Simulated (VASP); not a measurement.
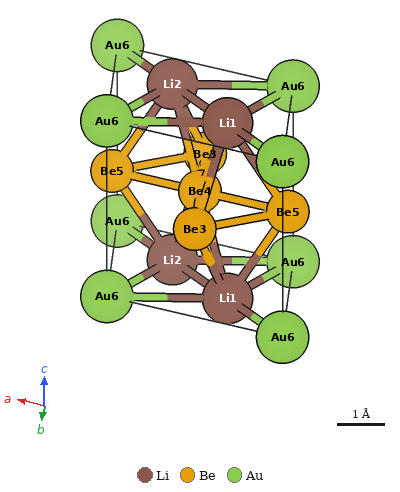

*The input geometry (ball-and-stick view of the cell of the calculation, seen at an oblique angle; atoms are numbered from 1 in the order of the input).*

Near neighbours in the crystal (not all of them lie inside the picture): Li has 3 Au at 2.55 to 2.57 Å, 6 Be at 2.38 to 2.39 Å and 3 Li at 2.55 to 2.57 Å; Be has 4 Be at 2.21 to 2.23 Å and 4 Li at 2.38 to 2.39 Å; Au has 6 Li at 2.55 to 2.57 Å.

## Geometry relaxation, with input and output: Li₂Be₃Au (part 1 of 2)

- system: Li₂Be₃Au (P2/m, 6 atoms in the cell)
- method: Kohn-Sham DFT of a periodic cell, PBE, VASP PAW PBE potentials, recommended, no spin polarisation (VASP 6.6.1)

The structure was built on a prototype by a generator; it need not be a known phase. It belongs to a series of runs on one base structure; here: strain = 0.01.

### INCAR
```
PREC = Accurate
ENCUT = 520
EDIFF = 1E-6
ISMEAR = -1
SIGMA = 0.05
LREAL = False
LASPH = True
NELM = 100
ALGO = Normal
ISIF = 2
LWAVE = False
LCHARG = False
GGA = PE
IBRION = 2
NSW = 60
EDIFFG = -0.01
```

### KPOINTS
```
regular mesh
0
Gamma
  5 5 5
```

### POSCAR
```
Li2Be3Au
1.0
    4.4356100000      0.0221780500      0.0000000000
   -2.1986032500      3.8302609500      0.0000000000
    0.0000000000      0.0000000000      4.0179200000
Li Be Au
2 3 1
Direct
    0.3333300000      0.6666700000      0.0000000000
    0.6666700000      0.3333300000      0.0000000000
    0.5000000000      0.0000000000      0.5000000000
    0.5000000000      0.5000000000      0.5000000000
    0.0000000000      0.5000000000      0.5000000000
    0.0000000000      0.0000000000      0.0000000000
```

Machine: 1 thread of Intel Xeon (Granite Rapids), 96 GiB of memory available, shared host.

Launched with:
```bash
cat potpaw_PBE.64/Li_sv/POTCAR potpaw_PBE.64/Be/POTCAR potpaw_PBE.64/Au/POTCAR > POTCAR
mpirun -np 1 vasp_std > vasp.out
```

### OSZICAR
```
N       E                     dE             d eps       ncg     rms          rms(c)
DAV:   1     0.100162499974E+03    0.10016E+03   -0.10468E+04  1170   0.147E+03
DAV:   2    -0.940390593251E+01   -0.10957E+03   -0.10701E+03  1380   0.301E+02
DAV:   3    -0.204901981596E+02   -0.11086E+02   -0.10989E+02  2235   0.689E+01
DAV:   4    -0.207445374759E+02   -0.25434E+00   -0.25371E+00  1395   0.135E+01
DAV:   5    -0.207563555140E+02   -0.11818E-01   -0.11815E-01  1946   0.244E+00    0.107E+01
DAV:   6    -0.183224577901E+02    0.24339E+01   -0.40332E+01  1261   0.468E+01    0.107E+01
DAV:   7    -0.175622947977E+02    0.76016E+00   -0.29777E+00  1338   0.170E+01    0.201E+00
DAV:   8    -0.174969825323E+02    0.65312E-01   -0.45538E-01  1387   0.550E+00    0.745E-01
DAV:   9    -0.174884590216E+02    0.85235E-02   -0.50206E-02  1628   0.172E+00    0.126E-01
DAV:  10    -0.174883184495E+02    0.14057E-03   -0.13845E-03  1567   0.318E-01    0.625E-02
DAV:  11    -0.174883126129E+02    0.58367E-05   -0.42867E-04  1600   0.156E-01    0.181E-02
DAV:  12    -0.174883025582E+02    0.10055E-04   -0.44462E-05  1429   0.694E-02    0.602E-03
DAV:  13    -0.174883014809E+02    0.10773E-05   -0.42607E-06  1456   0.163E-02    0.184E-03
DAV:  14    -0.174883013786E+02    0.10232E-06   -0.28346E-07   872   0.484E-03
   1 F= -.17488301E+02 E0= -.17470341E+02  d E =-.174883E+02
       N       E                     dE             d eps       ncg     rms          rms(c)
DAV:   1    -0.174883127779E+02   -0.11297E-04   -0.38173E-03  1191   0.588E-01    0.360E-03
DAV:   2    -0.174883144022E+02   -0.16243E-05   -0.21826E-05  1303   0.427E-02    0.175E-03
DAV:   3    -0.174883143638E+02    0.38439E-07   -0.85071E-07   949   0.685E-03
   2 F= -.17488314E+02 E0= -.17470353E+02  d E =-.129852E-04
```

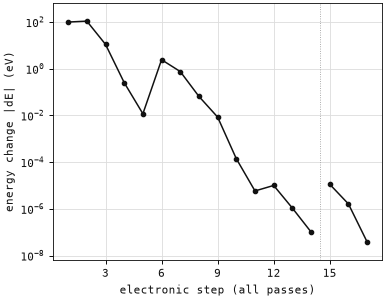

*Convergence of the self-consistent field: energy change |dE| against the electronic step. Each stretch between dotted lines is the SCF of one geometry step of a relaxation.*

The 2 ionic steps take 3 to 14 electronic steps each. The density is held fixed in the first few steps, and dE rises again when its update begins.

### Parts of OUTCAR
```
PREC = Accurate
   ENCUT = 520
   EDIFF = 1E-6
   ISMEAR = -1
   LREAL = False
   LASPH = True
   NELM = 100
   ISIF = 2
   GGA = PE
   IBRION = 2
   NSW = 60
   EDIFFG = -0.01

 ion  position               nearest neighbor table
   1  0.333  0.667  0.000-   4 2.38   4 2.38   3 2.38   3 2.38   5 2.39   5 2.39   6 2.55   2 2.55
                             2 2.56   6 2.56   2 2.57   6 2.57
   2  0.667  0.333  0.000-   4 2.38   4 2.38   3 2.38   3 2.38   5 2.39   5 2.39   6 2.55   1 2.55
                             1 2.56   6 2.56   1 2.57   6 2.57
   3  0.500  0.000  0.500-   4 2.21   4 2.21   5 2.23   5 2.23   1 2.38   2 2.38   1 2.38   2 2.38
                             6 2.99   6 2.99   6 2.99   6 2.99
   4  0.500  0.500  0.500-   3 2.21   3 2.21   5 2.22   5 2.22   1 2.38   2 2.38   1 2.38   2 2.38

   5  0.000  0.500  0.500-   4 2.22   4 2.22   3 2.23   3 2.23   1 2.39   2 2.39   1 2.39   2 2.39
                             6 2.99   6 2.99   6 2.99   6 2.99
   6  0.000  0.000  0.000-   1 2.55   2 2.55   1 2.56   2 2.56   2 2.57   1 2.57   5 2.99   5 2.99
                             5 2.99   5 2.99   3 2.99   3 2.99   3 2.99   3 2.99

  Warning from LATTYP: Monoclinic adjustment (A1->A3, A2->A1, A3->A2)!
  LATTYP: Found a simple monoclinic cell.
 ALAT       =     4.4164188203
 B/A-ratio  =     0.9097687886
 C/A-ratio  =     1.0043579709
 COS(beta)  =    -0.4934823420

  Lattice vectors:

 A1 = (  -2.1986032500,   3.8302609500,   0.0000000000)
 A2 = (   0.0000000000,   0.0000000000,   4.0179200000)
 A3 = (   4.4356100000,   0.0221780500,   0.0000000000)

Analysis of symmetry for initial positions (statically):
=====================================================================
 Subroutine PRICEL returns:
 Original cell was already a primitive cell.

 Routine SETGRP: Setting up the symmetry group for a
 simple monoclinic supercell.

 Subroutine GETGRP returns: Found  4 space group operations
 (whereof  4 operations were pure point group operations)
 out of a pool of  4 trial point group operations.

The static configuration has the point symmetry C_2h.

Analysis of symmetry for dynamics (positions and initial velocities):
=====================================================================
 Subroutine PRICEL returns:
 Original cell was already a primitive cell.

 Routine SETGRP: Setting up the symmetry group for a
 simple monoclinic supercell.

 Subroutine GETGRP returns: Found  4 space group operations
 (whereof  4 operations were pure point group operations)
 out of a pool of  4 trial point group operations.

The dynamic configuration has the point symmetry C_2h.

 Subroutine INISYM returns: Found  4 space group operations
 (whereof  4 operations are pure point group operations),
 and found     1 'primitive' translations

----------------------------------------------------------------------------------------

                                     Primitive cell

  volume of cell :      68.4585

  direct lattice vectors                    reciprocal lattice vectors
     4.435610000  0.022178050  0.000000000     0.224802940  0.129038852  0.000000000
    -2.198603250  3.830260950  0.000000000    -0.001301658  0.260331654  0.000000000
     0.000000000  0.000000000  4.017920000     0.000000000  0.000000000  0.248884995

  length of vectors
     4.435665445  4.416418820  4.017920000     0.259205299  0.260334909  0.248884995

  position of ions in fractional coordinates (direct lattice)
     0.333330000  0.666670000  0.000000000
     0.666670000  0.333330000  0.000000000
     0.500000000  1.000000000  0.500000000
     0.500000000  0.500000000  0.500000000
     0.000000000  0.500000000  0.500000000
     0.000000000  0.000000000  0.000000000

  ion indices of the primitive-cell ions
   primitive index   ion index
                 1           1
                 2           2
                 3           3
                 4           4
                 5           5
                 6           6

----------------------------------------------------------------------------------------

 KPOINTS: regular mesh

Automatic generation of k-mesh.
 Grid dimensions read from file:
 generate k-points for:    5    5    5

 Generating k-lattice:

  Cartesian coordinates                     Fractional coordinates (reciprocal lattice)
     0.044960588  0.025807770  0.000000000     0.200000000  0.000000000  0.000000000
    -0.000260332  0.052066331  0.000000000    -0.000000000  0.200000000  0.000000000
     0.000000000  0.000000000  0.049776999     0.000000000  0.000000000  0.200000000

  Length of vectors
     0.051841060  0.052066982  0.049776999

  Shift w.r.t. Gamma in fractional coordinates (k-lattice)
     0.000000000  0.000000000  0.000000000

 Subroutine IBZKPT returns following result:
 ===========================================

 Found     39 irreducible k-points:

 Following reciprocal coordinates:
            Coordinates               Weight
  0.000000  0.000000  0.000000      1.000000
  0.200000  0.000000  0.000000      2.000000
  0.400000  0.000000  0.000000      2.000000
 -0.000000  0.200000  0.000000      2.000000
  0.200000  0.200000  0.000000      2.000000
  0.400000  0.200000  0.000000      2.000000
 -0.400000  0.200000  0.000000      2.000000
 -0.200000  0.200000  0.000000      2.000000
 -0.000000  0.400000  0.000000      2.000000
  0.200000  0.400000  0.000000      2.000000
  0.400000  0.400000  0.000000      2.000000
 -0.400000  0.400000  0.000000      2.000000
 -0.200000  0.400000  0.000000      2.000000
  0.000000  0.000000  0.200000      2.000000
  0.200000  0.000000  0.200000      4.000000
  0.400000  0.000000  0.200000      4.000000
 -0.000000  0.200000  0.200000      4.000000
  0.200000  0.200000  0.200000      4.000000
  0.400000  0.200000  0.200000      4.000000
 -0.400000  0.200000  0.200000      4.000000
 -0.200000  0.200000  0.200000      4.000000
 -0.000000  0.400000  0.200000      4.000000
  0.200000  0.400000  0.200000      4.000000
  0.400000  0.400000  0.200000      4.000000
 [... further k-points ...]
   k-points           NKPTS =     39   k-points in BZ     NKDIM =     39   number of bands    NBANDS=     15
   number of dos      NEDOS =    301   number of ions     NIONS =      6
   total plane-waves  NPLWV =  38880
   dimension x,y,z NGX =    36 NGY =   36 NGZ =   30
   dimension x,y,z NGXF=    72 NGYF=   72 NGZF=   60
   ions per type =               2   3   1
   NGX,Y,Z   is equivalent  to a cutoff of  13.49, 13.55, 12.41 a.u.
   NGXF,Y,Z  is equivalent  to a cutoff of  26.99, 27.10, 24.83 a.u.
 SYSTEM =  unknown system
   PREC   = accura    normal or accurate (medium, high low for compatibility)
   ISTART =      0    job   : 0-new  1-cont  2-samecut
   ICHARG =      2    charge: 1-file 2-atom 10-const
   ISPIN  =      1    spin polarized calculation?
   LNONCOLLINEAR =      F non collinear calculations
   LSORBIT =      F    spin-orbit coupling
   LASPH  =      T    aspherical Exc in radial PAW
   ENCUT  =  520.0 eV  38.22 Ry    6.18 a.u.   8.25  8.21  7.47*2*pi/ulx,y,z
   NELM   =    100;   NELMIN=  2; NELMDL= -5     # of ELM steps
   EDIFF  = 0.1E-05   stopping-criterion for ELM
   LREAL  =      F    real-space projection
   EDIFFG = -.1E-01   stopping-criterion for IOM
   NSW    =     60    number of steps for IOM
   IBRION =      2    ionic relax: 0-MD 1-quasi-New 2-CG
   NFREE  =      1    steps in history (QN), initial steepest desc. (CG)
   ISIF   =      2    stress and relaxation
   ISYM   =      2    0-nonsym 1-usesym 2-fastsym
   POTIM  = 0.5000    time-step for ionic-motion
   TEBEG  =    0.0;   TEEND  =   0.0 temperature during run
   PSTRESS=    0.0 pullay stress
   NELECT =      23.0000    total number of electrons
   NUPDOWN=      -1.0000    fix difference up-down
   EMIN   =  10.00;   EMAX   =-10.00  energy-range for DOS
   EFERMI =   0.00;   METHOD = LEGACY
   ISMEAR =    -1;   SIGMA  =   0.05  broadening in eV -4-tet -1-fermi 0-gaus
   EFERMI_NEDOS =   21; number of points for ismear=-14 and -15
   IALGO  =     38    algorithm
   IMIX   =      4    mixing-type and parameters
     AMIX     =   0.40;   BMIX     =  1.00
     AMIX_MAG =   1.60;   BMIX_MAG =  1.00
  volume/ion in A,a.u.               =      11.41        77.00
  Fermi-wavevector in a.u.,A,eV,Ry     =   1.138085  2.150670 17.622791  1.295239
  Thomas-Fermi vector in A             =   2.274790
   LORBIT       =      0    0 simple, 1 ext, 2 COOP (PROOUT), +10 PAW based schemes
   GGA     = PE    functional components
   LHFCALC =     F    Hartree Fock is set to
   AEXX    =    0.0000 exact exchange contribution
   IVDW    =     0    specifies the selected vdW correction
   LEPSILON=     F    determine dielectric tensor
   LRPA    =     F    only Hartree local field effects (RPA)
 conjugate gradient relaxation of ions
 non-spin polarized calculation
  energy-cutoff  :      520.00
  volume of cell :       68.46
 maximum number of plane-waves:      1857
 NGX is ok and might be reduce to    36
   NGX = 17   NGY = 17   NGZ = 15

--------------------------------------- Ionic step        1  -------------------------------------------

 number of electron      23.0000005 magnetization
```

The PBE relaxation behind this (6 atoms in its input) took 22 s on one MPI rank of Intel Xeon 6975P-C (Granite Rapids). The machine was shared with other jobs, which can slow a run.
